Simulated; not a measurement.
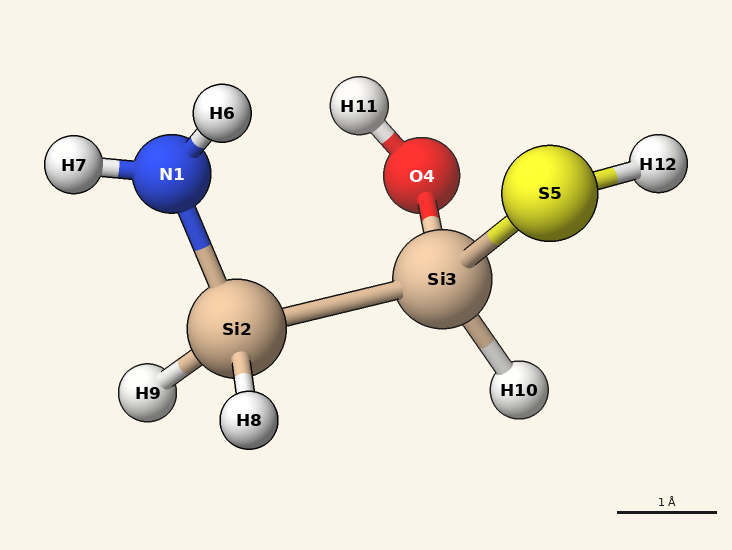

Orthographic view with a scale bar. The computed structure is the end point of a PBE0-D4/def2-TZVP optimisation. No frequency run is at hand to confirm it as a minimum.

Give an XYZ file in the frame of the picture: x to the right, y up, z towards the viewer, origin at the mean of the atomic positions.

```xyz
12
H7NOSSi2
N   -1.68   0.69   0.68
Si  -1.02  -0.88   0.35
Si   1.06  -0.38  -0.61
O    0.85   0.67  -1.87
S    2.15   0.49   1.03
H   -1.17   1.30   1.30
H   -2.67   0.78   0.84
H   -0.90  -1.81   1.51
H   -1.92  -1.53  -0.64
H    1.84  -1.50  -1.19
H    0.22   1.38  -1.71
H    3.24   0.79   0.31
```

Time and hardware: the PBE0-D4/def2-TZVP relaxation behind this (12 atoms in its input) took 1.8 min on 4 threads of Arm Neoverse V2. The host was shared, so the time is rough. The program was a development build.
